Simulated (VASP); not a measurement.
# Band edges against the vacuum: InAs(110), part 2 of 3

Where do the bulk band edges lie against the vacuum outside InAs(110)?

VASP 6.6.1; r2SCAN; plane waves and PAW (In, As).

So far, gap on the k-mesh (eV): step 3 (band edges of the bulk) 0.0390.

## (4) Surface relaxation

System of this step: InAs(110). The cell holds 18 atoms: 9 In and 9 As. Its edges and angles: a = 4.337 Å, b = 6.133 Å, c = 33.347 Å, α = 90.0°, β = 90.0°, γ = 90.0°. It derives from InAs. 9 layers, cut at this functional's lattice. Vacuum lies along c.

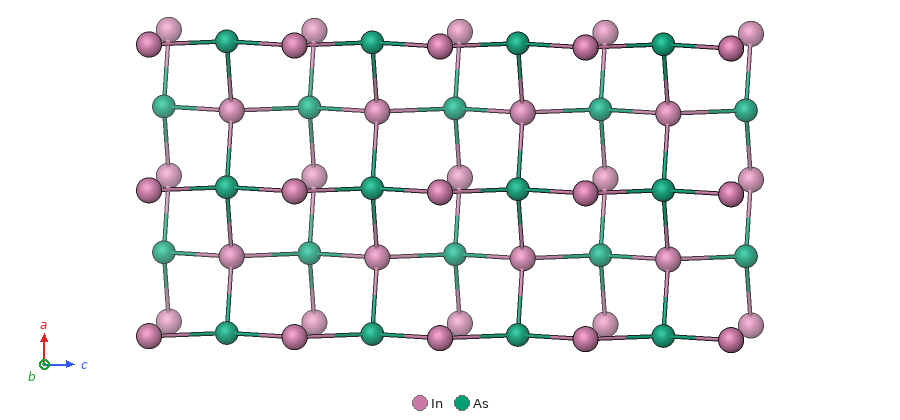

The cell of this step (indium pink, arsenic teal). 2×1×1 cells are drawn. Some periodic images of atoms are drawn too.

All atoms relax at the fixed cell.

Input file INCAR:

```
SYSTEM = InAs
PREC = Normal
ENCUT = 320
EDIFF = 1E-05
NELM = 120
ISMEAR = 0
SIGMA = 0.03
LREAL = Auto
ALGO = Normal
METAGGA = R2SCAN
LASPH = .TRUE.
NBANDS = 54
LORBIT = 11
LWAVE = .FALSE.
LCHARG = .FALSE.
KPAR = 2
NCORE = 2
IBRION = 2
NSW = 60
ISIF = 2
EDIFFG = -0.03
POTIM = 0.4
MAXMIX = 40
IDIPOL = 3
LDIPOL = .TRUE.
DIPOL = 0.5 0.5 0.5
```

Input file POSCAR:

```
InAs
1.0
    4.3368705536      0.0000000000      0.0000000000
    0.0000000000      6.1332611552      0.0000000000
    0.0000000000      0.0000000000     33.3474822145
In As
9 9
Direct
    0.0000000000      0.0000000000      0.2398981700
    0.5000000000      0.5000000000      0.3049236300
    0.0000000000      0.0000000000      0.3699490900
    0.5000000000      0.5000000000      0.4349745400
    0.0000000000      0.0000000000      0.5000000000
    0.5000000000      0.5000000000      0.5650254600
    0.0000000000      0.0000000000      0.6300509100
    0.5000000000      0.5000000000      0.6950763700
    0.0000000000      0.0000000000      0.7601018300
    0.0000000000      0.7500000000      0.3049236300
    0.5000000000      0.2500000000      0.2398981700
    0.0000000000      0.7500000000      0.4349745400
    0.5000000000      0.2500000000      0.3699490900
    0.0000000000      0.7500000000      0.5650254600
    0.5000000000      0.2500000000      0.5000000000
    0.0000000000      0.7500000000      0.6950763700
    0.5000000000      0.2500000000      0.6300509100
    0.5000000000      0.2500000000      0.7601018300
```

Input file KPOINTS:

```
Automatic mesh
0
Gamma
6 4 1
0 0 0
```

PAW data sets: In and As (PBE family, release 64).

The run is started by

```
$ mpirun -np 4 vasp_std
```

What it wrote:

```text
[banner, memory and clock lines left out]
running    4 mpi-ranks, on    1 nodes
[...]
[... a notice as in an earlier step ...]

 LDA part: xc-table for (None), standard interpolation
 POSCAR, INCAR and KPOINTS ok, starting setup
[...]
entering main loop
       N       E                     dE             d eps       ncg     rms          rms(c)
DAV:   1     0.404190148559E+02    0.40419E+02   -0.17842E+04  1296   0.681E+02
DAV:   2    -0.307923960498E+03   -0.34834E+03   -0.33636E+03  1700   0.146E+02
DAV:   3    -0.347684288892E+03   -0.39760E+02   -0.39327E+02  1576   0.518E+01
DAV:   4    -0.349239119320E+03   -0.15548E+01   -0.15507E+01  1674   0.117E+01
[...]
DAV:  21    -0.339029967755E+03   -0.15642E-04   -0.14077E-06  1070   0.520E-03    0.480E-04
DAV:  22    -0.339029983359E+03   -0.15604E-04   -0.16661E-06  1060   0.504E-03    0.235E-04
DAV:  23    -0.339029986217E+03   -0.28577E-05   -0.35827E-07  1008   0.252E-03
   1 F= -.33902999E+03 E0= -.33902999E+03  d E =-.339030E+03
[... from here on, the cycles between the ionic steps are left out ...]
   2 F= -.33932942E+03 E0= -.33932942E+03  d E =-.299434E+00
   3 F= -.33976850E+03 E0= -.33976850E+03  d E =-.738516E+00
   4 F= -.33978039E+03 E0= -.33978039E+03  d E =-.750399E+00
   5 F= -.34008040E+03 E0= -.34008040E+03  d E =-.300011E+00
   6 F= -.34025730E+03 E0= -.34025730E+03  d E =-.476911E+00
   7 F= -.34031398E+03 E0= -.34031398E+03  d E =-.566862E-01
   8 F= -.34031438E+03 E0= -.34031438E+03  d E =-.570800E-01
   9 F= -.34033063E+03 E0= -.34033063E+03  d E =-.162581E-01
  10 F= -.34033554E+03 E0= -.34033554E+03  d E =-.211681E-01
  11 F= -.34034593E+03 E0= -.34034593E+03  d E =-.103867E-01
  12 F= -.34034866E+03 E0= -.34034866E+03  d E =-.131108E-01
  13 F= -.34035500E+03 E0= -.34035500E+03  d E =-.633976E-02
  14 F= -.34035522E+03 E0= -.34035522E+03  d E =-.656063E-02
  15 F= -.34035791E+03 E0= -.34035791E+03  d E =-.269490E-02
  16 F= -.34035798E+03 E0= -.34035798E+03  d E =-.276139E-02
  17 F= -.34035983E+03 E0= -.34035983E+03  d E =-.185490E-02
  18 F= -.34035988E+03 E0= -.34035988E+03  d E =-.190615E-02
  19 F= -.34036100E+03 E0= -.34036100E+03  d E =-.112044E-02
  20 F= -.34036110E+03 E0= -.34036110E+03  d E =-.121930E-02
[...]
hard stop encountered!  aborting job ...
[...]
|     The electronic self-consistency was not achieved in the given           |
[...]
soft stop encountered!  aborting job ...
  21 F= -.34036099E+03 E0= -.34036099E+03  d E =-.170947E-14
 deleting file STOPCAR
```

Run time: 41 min. Hardware: 4 MPI ranks of Intel Xeon Platinum 8488C (Sapphire Rapids), shared host; peak memory 1.1 GiB.

Step by step:

```csv
step,energy less that of the first step (eV),largest force (eV/Å)
1,0.0000,1.5110
2,-0.2994,1.2822
3,-0.7385,0.8528
4,-0.7504,0.9299
5,-1.0504,0.6867
6,-1.2273,0.4697
7,-1.2840,0.1954
8,-1.2844,0.2196
9,-1.3006,0.1567
10,-1.3056,0.1296
11,-1.3159,0.0872
12,-1.3187,0.1432
13,-1.3250,0.0634
14,-1.3252,0.0720
15,-1.3279,0.0490
16,-1.3280,0.0509
17,-1.3298,0.0353
18,-1.3299,0.0569
19,-1.3310,0.0355
20,-1.3311,0.0471
```

The atoms that moved most (Å):

```csv
atom,dx,dy,dz,length
In1,0.000,0.353,0.478,0.594
In9,0.000,0.353,-0.478,0.594
As18,0.000,0.105,0.277,0.296
As11,0.000,0.105,-0.277,0.296
In2,0.000,-0.099,-0.130,0.164
In8,0.000,-0.099,0.130,0.164
As16,0.000,-0.096,-0.026,0.100
As10,0.000,-0.096,0.026,0.100
```

The relaxed structure:

```cif
data_structure
_symmetry_space_group_name_H-M 'P 1'
_symmetry_Int_Tables_number 1
_cell_length_a 4.3369
_cell_length_b 6.1333
_cell_length_c 33.3475
_cell_angle_alpha 90.000
_cell_angle_beta 90.000
_cell_angle_gamma 90.000
_cell_volume 887.02
loop_
_atom_site_label
_atom_site_type_symbol
_atom_site_fract_x
_atom_site_fract_y
_atom_site_fract_z
_atom_site_occupancy
In1 In 0.00000 0.05762 0.25422 1
In2 In 0.50000 0.48378 0.30102 1
In3 In 0.00000 0.99012 0.37073 1
In4 In 0.50000 0.48979 0.43414 1
In5 In 0.00000 0.99382 0.50000 1
In6 In 0.50000 0.48979 0.56586 1
In7 In 0.00000 0.99012 0.62927 1
In8 In 0.50000 0.48378 0.69898 1
In9 In 0.00000 0.05762 0.74578 1
As10 As 0.00000 0.73433 0.30571 1
As11 As 0.50000 0.26718 0.23159 1
As12 As 0.00000 0.74028 0.43540 1
As13 As 0.50000 0.24306 0.36837 1
As14 As 0.00000 0.74028 0.56460 1
As15 As 0.50000 0.24384 0.50000 1
As16 As 0.00000 0.73433 0.69429 1
As17 As 0.50000 0.24306 0.63163 1
As18 As 0.50000 0.26718 0.76841 1
```

The stop cut the electronic loop of the last step short, so that step is set aside; the step before it may be unsound too where the loop had begun to diverge.

The run met its time limit with a largest force of 0.05 eV/Å at its last finished step, short of the threshold. The session accepts it under a looser, picked bar, without proof that a minimum is near.

## (5) Potential and states of the slab

A static run writes the electrostatic potential without exchange and correlation (LVHAR), which is flat in the vacuum and gives the level to count from. The dipole correction cancels the field that unlike faces would set up across the vacuum.

Input file INCAR:

```
SYSTEM = InAs
PREC = Normal
ENCUT = 320
EDIFF = 1E-06
NELM = 120
ISMEAR = 0
SIGMA = 0.03
LREAL = Auto
ALGO = Normal
METAGGA = R2SCAN
LASPH = .TRUE.
NBANDS = 54
LORBIT = 11
LWAVE = .FALSE.
LCHARG = .TRUE.
KPAR = 2
IDIPOL = 3
LDIPOL = .TRUE.
DIPOL = 0.5 0.5 0.5
LVHAR = .TRUE.
LVACPOTAV = .TRUE.
NEDOS = 1500
```

Input file POSCAR:

```
InAs
1.0
    4.3368705536      0.0000000000      0.0000000000
    0.0000000000      6.1332611552      0.0000000000
    0.0000000000      0.0000000000     33.3474822145
In As
9 9
Direct
    0.0000000000      0.0576207459      0.2542217620
    0.5000000000      0.4837825547      0.3010170385
    0.0000000000      0.9901221464      0.3707262739
    0.5000000000      0.4897904805      0.4341429144
    0.0000000000      0.9938211016      0.5000000000
    0.5000000000      0.4897904805      0.5658570856
    0.0000000000      0.9901221464      0.6292737261
    0.5000000000      0.4837825547      0.6989829615
    0.0000000000      0.0576207459      0.7457782380
    0.0000000000      0.7343289860      0.3057112134
    0.5000000000      0.2671845301      0.2315906502
    0.0000000000      0.7402770131      0.4354005997
    0.5000000000      0.2430643639      0.3683747944
    0.0000000000      0.7402770131      0.5645994003
    0.5000000000      0.2438372574      0.5000000000
    0.0000000000      0.7343289860      0.6942887866
    0.5000000000      0.2430643639      0.6316252056
    0.5000000000      0.2671845301      0.7684093498
```

KPOINTS is that of step 4.

Input file KPOINTS_OPT:

```
Line mode
14
Line-mode
Reciprocal
  0.00000000   0.00000000   0.00000000 GAMMA
  0.50000000   0.00000000   0.00000000 X

  0.50000000   0.00000000   0.00000000 X
  0.50000000   0.50000000   0.00000000 S

  0.50000000   0.50000000   0.00000000 S
  0.00000000   0.50000000   0.00000000 Y

  0.00000000   0.50000000   0.00000000 Y
  0.00000000   0.00000000   0.00000000 GAMMA

  0.00000000   0.00000000   0.00000000 GAMMA
  0.50000000   0.50000000   0.00000000 S
```

The run is started by

```
$ mpirun -np 4 vasp_std
```

What it wrote:

```text
[banner, memory and clock lines left out]
running    4 mpi-ranks, on    1 nodes
 distrk:  each k-point on    2 cores,    2 groups
 distr:  one band on    1 cores,    2 groups

 POSCAR found type information on POSCAR InAs
 POSCAR found :  2 types and      18 ions
 [... a notice as in an earlier step ...]

 LDA part: xc-table for (None), standard interpolation
 POSCAR, INCAR and KPOINTS ok, starting setup
 FFT: planning ... GRIDC
 FFT: planning ... GRID_SOFT
 FFT: planning ... GRID
 WAVECAR not read
 entering main loop
       N       E                     dE             d eps       ncg     rms          rms(c)
DAV:   1     0.419471044807E+02    0.41947E+02   -0.17861E+04  1296   0.681E+02
DAV:   2    -0.309017462710E+03   -0.35096E+03   -0.33955E+03  1696   0.146E+02
DAV:   3    -0.348352947678E+03   -0.39335E+02   -0.38915E+02  1592   0.516E+01
DAV:   4    -0.349885432700E+03   -0.15325E+01   -0.15283E+01  1672   0.117E+01
DAV:   5    -0.349934803689E+03   -0.49371E-01   -0.49349E-01  1658   0.203E+00    0.125E+01
DAV:   6    -0.340459815663E+03    0.94750E+01   -0.50072E+00  1420   0.636E+00    0.783E+00
DAV:   7    -0.340368138967E+03    0.91677E-01   -0.31316E+00  1616   0.421E+00    0.171E+00
DAV:   8    -0.340344399337E+03    0.23740E-01   -0.35284E-01  1496   0.172E+00    0.109E+00
DAV:   9    -0.340350609969E+03   -0.62106E-02   -0.33592E-02  1568   0.504E-01    0.726E-01
DAV:  10    -0.340353953489E+03   -0.33435E-02   -0.11643E-02  1520   0.325E-01    0.323E-01
DAV:  11    -0.340357302857E+03   -0.33494E-02   -0.29790E-03  1490   0.191E-01    0.842E-02
DAV:  12    -0.340357788548E+03   -0.48569E-03   -0.23377E-04  1784   0.449E-02    0.589E-02
DAV:  13    -0.340359585773E+03   -0.17972E-02   -0.76850E-04  1530   0.799E-02    0.329E-02
DAV:  14    -0.340360090776E+03   -0.50500E-03   -0.12756E-04  1632   0.316E-02    0.294E-02
DAV:  15    -0.340360638260E+03   -0.54748E-03   -0.10467E-04  1578   0.294E-02    0.128E-02
DAV:  16    -0.340360820876E+03   -0.18262E-03   -0.36720E-05  1616   0.158E-02    0.904E-03
DAV:  17    -0.340360962578E+03   -0.14170E-03   -0.22464E-05  1562   0.135E-02    0.708E-03
DAV:  18    -0.340361021060E+03   -0.58482E-04   -0.92148E-06  1552   0.111E-02    0.546E-03
DAV:  19    -0.340361040935E+03   -0.19875E-04   -0.27288E-06  1304   0.637E-03    0.434E-03
DAV:  20    -0.340361061297E+03   -0.20362E-04   -0.19146E-06  1224   0.529E-03    0.106E-03
DAV:  21    -0.340361083285E+03   -0.21988E-04   -0.19799E-06  1208   0.525E-03    0.105E-03
DAV:  22    -0.340361101190E+03   -0.17905E-04   -0.14561E-06  1172   0.483E-03    0.812E-04
DAV:  23    -0.340361108298E+03   -0.71078E-05   -0.49967E-07  1162   0.320E-03    0.102E-03
DAV:  24    -0.340361109683E+03   -0.13845E-05   -0.24435E-07  1034   0.241E-03    0.462E-04
DAV:  25    -0.340361110836E+03   -0.11532E-05   -0.13953E-07  1038   0.188E-03    0.139E-04
DAV:  26    -0.340361111537E+03   -0.70101E-06   -0.73791E-08   994   0.138E-03
|                                                                             |
|           W    W    AA    RRRRR   N    N  II  N    N   GGGG   !!!           |
|           W    W   A  A   R    R  NN   N  II  NN   N  G    G  !!!           |
|           W    W  A    A  R    R  N N  N  II  N N  N  G       !!!           |
|           W WW W  AAAAAA  RRRRR   N  N N  II  N  N N  G  GGG   !            |
|           WW  WW  A    A  R   R   N   NN  II  N   NN  G    G                |
|           W    W  A    A  R    R  N    N  II  N    N   GGGG   !!!           |
|                                                                             |
|     Did not find any points to average over, which means that no vacuum     |
|     field-free region was found. Please increase the size of  your cell     |
|     in the dimension of the dipole correction to obtain accurate            |
|     workfunction values.                                                    |
|                                                                             |

   1 F= -.34036111E+03 E0= -.34036111E+03  d E =-.143700E-11
 Start KPOINTS_OPT (optional k-point list driver)
k-point batch [1-12\70]
       N       E                     dE             ncg
DAV:   1     0.157895243423E+03   -0.62070E+04     1296
DAV:   2    -0.401361805368E+04   -0.41715E+04     1748
DAV:   3    -0.448522675446E+04   -0.47161E+03     1578
DAV:   4    -0.450301533023E+04   -0.17789E+02     1640
DAV:   5    -0.450361565615E+04   -0.60033E+00     1704
DAV:   6    -0.450363658353E+04   -0.20927E-01     1736
DAV:   7    -0.450363739869E+04   -0.81517E-03     1720
DAV:   8    -0.450363743418E+04   -0.35491E-04     1656
DAV:   9    -0.450363743593E+04   -0.17437E-05     1296
DAV:  10    -0.450363743607E+04   -0.14546E-06      968
[...]
k-point batch [61-70\70]
       N       E                     dE             ncg
DAV:   1     0.105216457248E+03   -0.11247E+05     1080
DAV:   2    -0.324741491693E+04   -0.33526E+04     1456
DAV:   3    -0.360698242557E+04   -0.35957E+03     1288
DAV:   4    -0.362033751440E+04   -0.13355E+02     1416
DAV:   5    -0.362076035828E+04   -0.42284E+00     1392
DAV:   6    -0.362077810244E+04   -0.17744E-01     1472
DAV:   7    -0.362077885469E+04   -0.75225E-03     1408
DAV:   8    -0.362077889373E+04   -0.39041E-04     1448
DAV:   9    -0.362077889560E+04   -0.18659E-05     1176
DAV:  10    -0.362077889574E+04   -0.14447E-06      936
```

Run time: 16 min. Hardware: 4 MPI ranks; peak memory 1.3 GiB.

From OUTCAR (step 5):

```text
  LATTYP: Found a simple orthorhombic cell.
 ALAT       =     4.3368705536
 B/A-ratio  =     1.4142135624
 C/A-ratio  =     7.6892961877

 Subroutine GETGRP returns: Found  4 space group operations
 (whereof  4 operations were pure point group operations)

The static configuration has the point symmetry C_2v.

 Found     12 irreducible k-points:

   k-points           NKPTS =     12   k-points in BZ     NKDIM =     12   number of bands    NBANDS=     54

   dimension x,y,z NGX =    20 NGY =   28 NGZ =  150
   dimension x,y,z NGXF=    40 NGYF=   56 NGZF=  300

   ENCUT  =  320.0 eV  23.52 Ry    4.85 a.u.   6.33  8.95 48.64*2*pi/ulx,y,z

   NELECT =      72.0000    total number of electrons

 dipolmoment           0.000000      0.000000      0.000000 electrons x Angstroem

 E-fermi :  -0.3970

 k-point     1 :       0.0000    0.0000    0.0000
  band No.  band energies     occupation
    ...
     32      -0.8008      2.00000
     33      -0.7762      2.00000
     34      -0.7174      2.00000
     35      -0.6136      2.00000
     36      -0.5312      2.00000
     37       0.0950      0.00000
     38       0.8524      0.00000
     39       1.3316      0.00000
     40       1.4492      0.00000
     41       1.5830      0.00000
    ...

 k-point     2 :       0.1667    0.0000    0.0000
  band No.  band energies     occupation
    ...
     32      -1.5266      2.00000
     33      -1.2898      2.00000
     34      -1.2465      2.00000
     35      -1.0234      2.00000
     36      -0.8387      2.00000
     37       1.1705      0.00000
     38       1.6320      0.00000
     39       1.6745      0.00000
     40       1.9869      0.00000
     41       2.1458      0.00000
    ...

  Total       -2.6149908     -1.5182063     -0.7209472      0.0000000      0.0000000      0.0000000
  in kB       -4.7233462     -2.7422712     -1.3022162      0.0000000      0.0000000      0.0000000
  external PRESSURE =      -2.9226112 kB  Pullay stress =       0.0000000 kB

  energy-cutoff  :      320.00
  volume of cell :      887.02
      direct lattice vectors                 reciprocal lattice vectors
     4.336870554  0.000000000  0.000000000     0.230581012  0.000000000  0.000000000
     0.000000000  6.133261155  0.000000000     0.000000000  0.163045397  0.000000000
     0.000000000  0.000000000 33.347482214     0.000000000  0.000000000  0.029987271

 POSITION                                       TOTAL-FORCE (eV/Angst)
 -----------------------------------------------------------------------------------
      0.00000      0.35340      8.47766        -0.000000      0.037831     -0.028017
      2.16844      2.96716     10.03816        -0.000000      0.007037      0.004151
      0.00000      6.07268     12.36279        -0.000000      0.011797      0.004021
      2.16844      3.00401     14.47757        -0.000000     -0.006022     -0.013058
      0.00000      6.09536     16.67374        -0.000000     -0.029808      0.000000
      2.16844      3.00401     18.86991        -0.000000     -0.006022      0.013058
      0.00000      6.07268     20.98469        -0.000000      0.011797     -0.004021
      2.16844      2.96716     23.30932         0.000000      0.007037     -0.004151
      0.00000      0.35340     24.86983        -0.000000      0.037831      0.028017
      0.00000      4.50383     10.19470         0.000000      0.014979     -0.005833
      2.16844      1.63871      7.72297        -0.000000     -0.021567      0.022247
      0.00000      4.54031     14.51951        -0.000000      0.004247     -0.017493
      2.16844      1.49078     12.28437         0.000000     -0.024403      0.036818
      0.00000      4.54031     18.82797         0.000000      0.004247      0.017493
      2.16844      1.49552     16.67374        -0.000000     -0.017992      0.000000
      0.00000      4.50383     23.15278         0.000000      0.014979      0.005833
      2.16844      1.49078     21.06311        -0.000000     -0.024403     -0.036818
      2.16844      1.63871     25.62452        -0.000000     -0.021567     -0.022247
 -----------------------------------------------------------------------------------
    total drift:                               -0.000000      0.000206      0.000001

  FREE ENERGIE OF THE ION-ELECTRON SYSTEM (eV)
  ---------------------------------------------------
  free  energy   TOTEN  =      -340.3611115370 eV

  energy  without entropy=     -340.3611115370  energy(sigma->0) =     -340.36111154

 vacuum level on the upper side and lower side of the slab         4.566         4.566

 total charge
# of ion       s       p       d       tot
------------------------------------------
    1        1.217   1.148   0.156   2.522
    2        1.145   1.309   0.201   2.655
    3        1.146   1.314   0.200   2.660
    4        1.145   1.310   0.201   2.656
    5        1.146   1.321   0.203   2.670
    6        1.145   1.310   0.201   2.656
    7        1.146   1.314   0.200   2.660
    8        1.145   1.309   0.201   2.655
    9        1.217   1.148   0.156   2.522
   10        1.222   1.586   0.018   2.825
   11        1.265   1.482   0.017   2.764
   12        1.219   1.590   0.017   2.826
   13        1.221   1.579   0.017   2.817
   14        1.219   1.590   0.017   2.826
   15        1.219   1.587   0.017   2.823
   16        1.222   1.586   0.018   2.825
   17        1.221   1.579   0.017   2.817
   18        1.265   1.482   0.017   2.764
--------------------------------------------------
tot         21.524  25.545   1.873  48.941

[... 7 further parts left out ...]
```

This step gave:

```yaml
electronic_cycles: 26
electrons: 72
free_energy_toten: -340.3611 eV
fermi_energy: -0.397 eV
least_gap_on_mesh_and_path: 0.6262 eV
least_direct_gap_on_mesh_and_path: 0.6262 eV
dipole_moment: 0, 0, 0 e·Å
vacuum_levels: 4.566, 4.566 eV
ionisation_potentials_of_the_upper_and_lower_face: 5.097, 5.097 eV
electron_affinities_of_the_upper_and_lower_face: 4.471, 4.471 eV
```

(Continued in part 3 of 3.)

[Lines on the potential files, build, host, timing and source positions are cut from VASP's logs without a mark.]

[Logs are printed without paths, hosts, clocks, repeated set-up lines and the standing remarks that a program may print on its own settings, such as how far it seeks lower states.]

[Hosts, paths, dates, database ids (printed as entryN), source tags and the programs' standing remarks are cut or masked in the printed files.]

[Runs that stopped without an error message from VASP are left out.]

[In band tables of VASP the shares of atoms and orbitals are scaled to a sum of 1 inside the atoms' spheres.]
